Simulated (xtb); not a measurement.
**GFN0-xTB run of PH3S (SMILES [PH3]=S)**

Aim: the vertical singlet–triplet gap of PH3S at GFN0-xTB, from 2 runs. 

The calculation is run with xtb 6.7.1.

7 further runs of the same task are left out: 7 set aside as unsound or not needed.

### 1 The molecule

The species is PH3S (5 atoms), meant as a singlet with charge 0. As SMILES, `[PH3]=S`. Geometry: relaxed at GFN2-xTB.

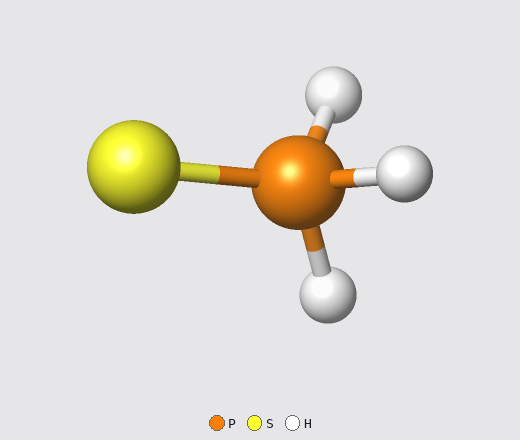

Viewed from a chosen angle; phosphorus orange, sulfur yellow, hydrogen white.

### 2 Energy and forces at GFN0-xTB

struc.tmol

```
$coord
      0.014966630907     -0.012472192423      0.014475302115  p
      2.384248554179     -1.778496844930      2.099977053252  s
     -2.205008031258      0.872921188748      1.123517770135  h
     -1.006222469579     -1.278550901399     -2.058270797681  h
      0.812034213013      2.196579852743     -1.179699327820  h
$end
```

On the command line:

```sh
$ xtb struc.tmol --json -u 0 --grad --gfn 0 > xtb.out
```

Output:

```text
* xtb version 6.7.1
[...]
          :  # basis functions                  26          :
[...]
          :  # electrons                        14          :
[...]
 Zeroth order Hamiltonian       ...        0 min,  0.000 sec ( 15.250%)
[...]
         ::                     SUMMARY                     ::
         :::::::::::::::::::::::::::::::::::::::::::::::::::::
         :: total energy              -7.417628690900 Eh    ::
         :: gradient norm              0.021474232553 Eh/a0 ::
         :: HOMO-LUMO gap              5.714402847542 eV    ::
         ::.................................................::
         :: H0 energy                 -7.462713400563 Eh    ::
         :: repulsion energy           0.061217942328 Eh    ::
         :: electrostat energy        -0.015274119986 Eh    ::
         :: -> Gsolv                   0.000000000000 Eh    ::
         ::    -> Gsasa                0.000000000000 Eh    ::
         ::    -> Gshift               0.000000000000 Eh    ::
         :: dispersion energy         -0.000859112678 Eh    ::
         :: short-range corr.          0.000000000000 Eh    ::
         :: add. restraining           0.000000000000 Eh    ::
         :: total charge              -0.000000000000 e     ::
         :::::::::::::::::::::::::::::::::::::::::::::::::::::
[...]
         7        2.0000           -0.4220847             -11.4855 (HOMO)
         8                         -0.2120842              -5.7711 (LUMO)
[...]
     #   Z          covCN         q      C6AA      α(0)
     1  15          3.855     0.214   154.518    22.274
     2  16          0.924    -0.189   146.855    20.501
     3   1          0.977    -0.009     3.201     2.796
     4   1          0.977    -0.008     3.200     2.796
     5   1          0.977    -0.008     3.200     2.796
[...]
     #   Z sym  total        # sym  WBO       # sym  WBO       # sym  WBO
 ---------------------------------------------------------------------------
     1  15      4.524 --     2      1.731     5      0.931     4      0.931
                             3      0.931
     2  16      1.842 --     1      1.731
     3   1      0.965 --     1      0.931
     4   1      0.965 --     1      0.931
     5   1      0.965 --     1      0.931
 ---------------------------------------------------------------------------
[...]
          | TOTAL ENERGY               -7.417628690900 Eh   |
          | GRADIENT NORM               0.021474232553 Eh/α |
          | HOMO-LUMO GAP               5.714402847542 eV   |
           -------------------------------------------------
[...]
```

Standard error:

```text
normal termination of xtb
```

Wall time 0.017 s (1 thread of Arm Neoverse V2, shared host).

### 3 The triplet, same level

xcontrol

```
$chrg 0
$spin 2
$end
```

geom.xyz

```xyz
5

P      0.007920    -0.006600     0.007660
S      1.261690    -0.941140     1.111260
H     -1.166840     0.461930     0.594540
H     -0.532470    -0.676580    -1.089190
H      0.429710     1.162380    -0.624270
```

On the command line:

```sh
$ xtb --gfn 0 --json -I xcontrol --grad -- geom.xyz > out.txt 2> xtb.err
```

Output:

```text
* xtb version 6.7.1
[...]
          :  # basis functions                  26          :
[...]
          :  # electrons                        14          :
[...]
 Zeroth order Hamiltonian       ...        0 min,  0.000 sec ( 15.607%)
[...]
         ::                     SUMMARY                     ::
         :::::::::::::::::::::::::::::::::::::::::::::::::::::
         :: total energy              -7.208938059286 Eh    ::
         :: gradient norm              0.172492250130 Eh/a0 ::
         :: HOMO-LUMO gap              0.893211269944 eV    ::
         ::.................................................::
         :: H0 energy                 -7.254022768951 Eh    ::
         :: repulsion energy           0.061217942329 Eh    ::
         :: electrostat energy        -0.015274119986 Eh    ::
         :: -> Gsolv                   0.000000000000 Eh    ::
         ::    -> Gsasa                0.000000000000 Eh    ::
         ::    -> Gshift               0.000000000000 Eh    ::
         :: dispersion energy         -0.000859112678 Eh    ::
         :: short-range corr.          0.000000000000 Eh    ::
         :: add. restraining           0.000000000000 Eh    ::
         :: total charge              -0.000000000000 e     ::
         :::::::::::::::::::::::::::::::::::::::::::::::::::::
[...]
         8        1.0000           -0.2120842              -5.7711 (HOMO)
         9                         -0.1792593              -4.8779 (LUMO)
[...]
     #   Z          covCN         q      C6AA      α(0)
     1  15          3.855     0.214   154.518    22.274
     2  16          0.924    -0.189   146.855    20.501
     3   1          0.977    -0.009     3.201     2.796
     4   1          0.977    -0.008     3.200     2.796
     5   1          0.977    -0.008     3.200     2.796
[...]
     #   Z sym  total        # sym  WBO       # sym  WBO       # sym  WBO
 ---------------------------------------------------------------------------
     1  15      4.375 --     2      1.582     3      0.931     4      0.931
                             5      0.931
     2  16      1.661 --     1      1.582
     3   1      0.950 --     1      0.931
     4   1      0.950 --     1      0.931
     5   1      0.950 --     1      0.931
 ---------------------------------------------------------------------------
[...]
          | TOTAL ENERGY               -7.208938059286 Eh   |
          | GRADIENT NORM               0.172492250130 Eh/α |
          | HOMO-LUMO GAP               0.893211269944 eV   |
           -------------------------------------------------
[...]
```

Standard error:

```text
normal termination of xtb
```

Run time: 0.017 s. Hardware: 1 thread of Arm Neoverse V2, shared host.

### 4 What came out

At GFN0-xTB:

| quantity | value |
| --- | --- |
| singlet: total energy | -7.41763 Eh |
| singlet: dipole moment | 6.37 D |
| singlet: HOMO energy | -11.49 eV |
| singlet: LUMO energy | -5.77 eV |
| singlet: HOMO–LUMO gap | 5.71 eV |
| singlet: dispersion energy | -2.26 kJ/mol |
| singlet: largest force on an atom | 0.852 eV/Å |
| singlet: mean polarisability (D4 model) | 51.2 bohr³ |
| triplet: total energy | -7.20894 Eh |
| triplet: dipole moment | 2.58 D |
| triplet: HOMO energy (partly filled) | -5.77 eV |
| triplet: LUMO energy | -4.88 eV |
| triplet: dispersion energy | -2.26 kJ/mol |
| triplet: largest force on an atom | 6.712 eV/Å |
| triplet: mean polarisability (D4 model) | 51.2 bohr³ |
| vertical energy of the triplet above the singlet | 5.679 eV |

**Reading.** The method runs without spin polarisation, so open shells lack the exchange term that lowers high spin: such gaps come out too high and can have the wrong sign. The largest force (singlet) is 0.85 eV/Å: the shape isn't a stationary point for this species at this level. At this shape the triplet lies 5.68 eV (548 kJ/mol) above the singlet.
